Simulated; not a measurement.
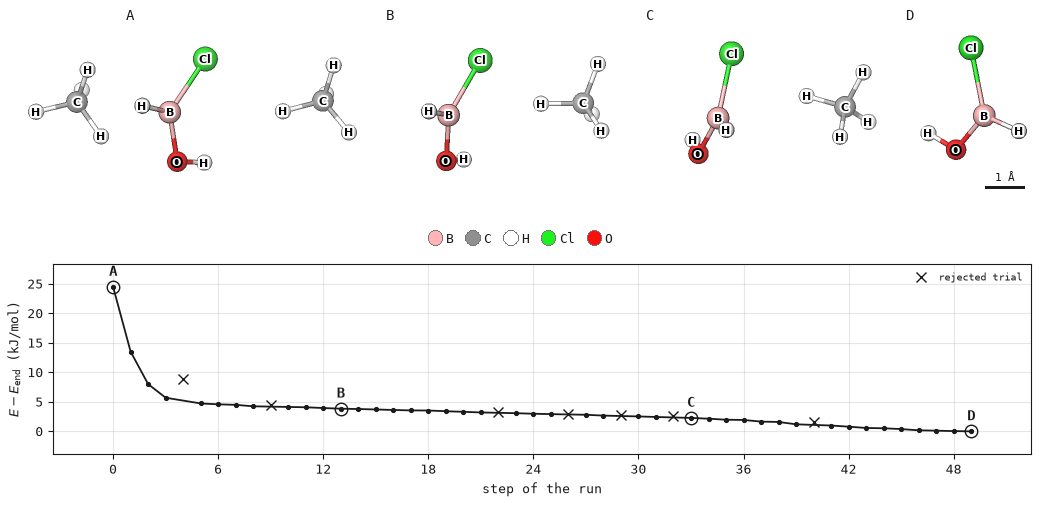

Frames of a relaxation of CH$_{6}$BClO, marked on the history of the run. A ball-and-stick model, seen at a tilt.

The run was meant to prepare an end point of a later path (reaction) calculation, from a guessed geometry; whether the relaxed structure still is that end point isn't judged here.

Level of theory: RKS PBE/6-31G*. (no spin polarisation; force threshold 0.03 eV/Å; at most 50 steps)

Describe the path.

Answer. The relaxation stopped without meeting its thresholds, so the last structure isn't shown to be converged. It used up its limit of 50 steps. The atom that moves furthest after the best rigid fit is an H atom (2.58 Å). By element the largest moves are H 2.58 Å, Cl 1.06 Å, B 0.96 Å, C 0.47 Å, O 0.32 Å. Some distances before and after: B–O 1.381 → 1.351 Å. After 42 accepted moves (49 points after the start) the energy has fallen by 24.5 kJ/mol. The largest force component goes from 0.9 to 0.053 eV/Å. The line search rejected the trial steps at points 4, 9, 22, 26, 29, 32, 40 of the run, counted from 0. The forces were under the threshold at step 13 (counted from 0), but the run went on from there. The run took 59 s on 1 thread of Intel(R) Xeon(R) 6975P-C (Granite Rapids), on a shared host, peak memory 0.17 GiB. From step 0 to 13: an H atom moves most (0.85 Å), energy −20.6 kJ/mol. From step 13 to 33: an H atom moves most (1.11 Å), energy −1.56 kJ/mol. From step 33 to 49: an H atom moves most (0.92 Å), energy −2.28 kJ/mol.

| step | E − E(0), kJ/mol | largest force component, eV/Å | note |
| --- | --- | --- | --- |
| 0 | 0.00 | 0.8970 |  |
| 1 | -10.97 | 0.4852 |  |
| 2 | -16.47 | 0.4533 |  |
| 3 | -18.79 | 0.3513 |  |
| 4 | -15.65 | 1.7814 | rejected |
| 5 | -19.76 | 0.1353 |  |
| 6 | -19.91 | 0.1539 |  |
| 7 | -19.99 | 0.1409 |  |
| 8 | -20.24 | 0.0883 |  |
| 9 | -19.98 | 0.3012 | rejected |
| 10 | -20.35 | 0.1113 |  |
| 12 | -20.53 | 0.1478 |  |
| 14 | -20.70 | 0.1318 |  |
| 16 | -20.86 | 0.0619 |  |
| 18 | -20.95 | 0.2060 |  |
| 20 | -21.17 | 0.0124 |  |
| 22 | -21.22 | 0.2869 | rejected |
| 24 | -21.50 | 0.0765 |  |
| 26 | -21.56 | 0.1552 | rejected |
| 28 | -21.82 | 0.0968 |  |
| 31 | -22.05 | 0.0835 |  |
| 33 | -22.21 | 0.0744 |  |
| 35 | -22.51 | 0.0888 |  |
| 37 | -22.83 | 0.1208 |  |
| 39 | -23.29 | 0.0957 |  |
| 41 | -23.50 | 0.0642 |  |
| 43 | -23.91 | 0.0759 |  |
| 45 | -24.10 | 0.2057 |  |
| 47 | -24.37 | 0.0470 |  |
| 49 | -24.49 | 0.0535 |  |

Limits of the set-up: the start holds two separate molecules, 2.2 Å apart at their closest, whose relative position is a soft coordinate and is computed without a dispersion correction.
